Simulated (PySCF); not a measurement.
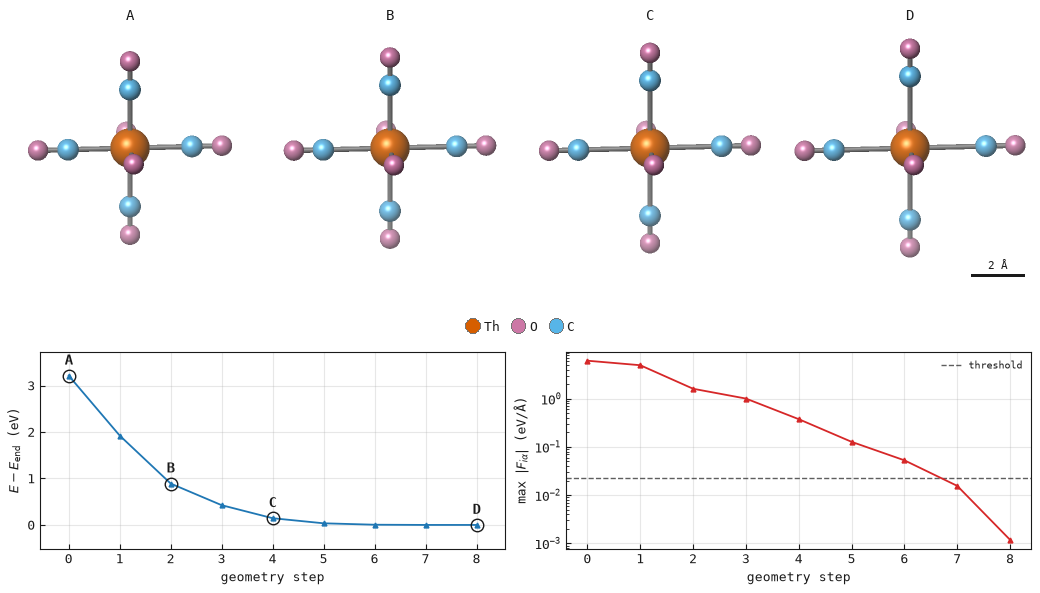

Frames of a relaxation of ThC4O6, marked on the history of the run. A ball-and-stick model, seen at a tilt.

The calculation used RKS PBE0, Th Stuttgart RSC 1997 with ECP60, O def2-SVP, C def2-SVP; non-relativistic Hamiltonian with scalar-relativistic core potentials; density fitting in PySCF. Set-up: symmetry kept (D4h).

**What happens along the run?**

Over 8 geometry steps the energy falls by 3.213 eV. Largest force component: 6.2 eV/Å at the start, 0.0012 eV/Å at the end. The largest moves after the best rigid fit, 0.54 Å, are those of C atoms. By element the largest moves are C 0.54 Å, O 0.52 Å. Th stays in place. Among the contacts that change: C–Th 2.379 → 2.919 Å, O–Th 1.825 → 1.917 Å, C–O 1.150 → 1.125 Å. From step 0 to 2: C atoms move most (0.18 Å), energy −2.323 eV. From step 2 to 4: C and O atoms move most (0.19 Å), energy −0.746 eV. From step 4 to 8: C and O atoms move most (0.17 Å), energy −0.145 eV.

The PySCF run behind this (11 atoms in its input) took 3.9 min of wall time on 4 threads of Arm Neoverse N1. The host was shared with other jobs.
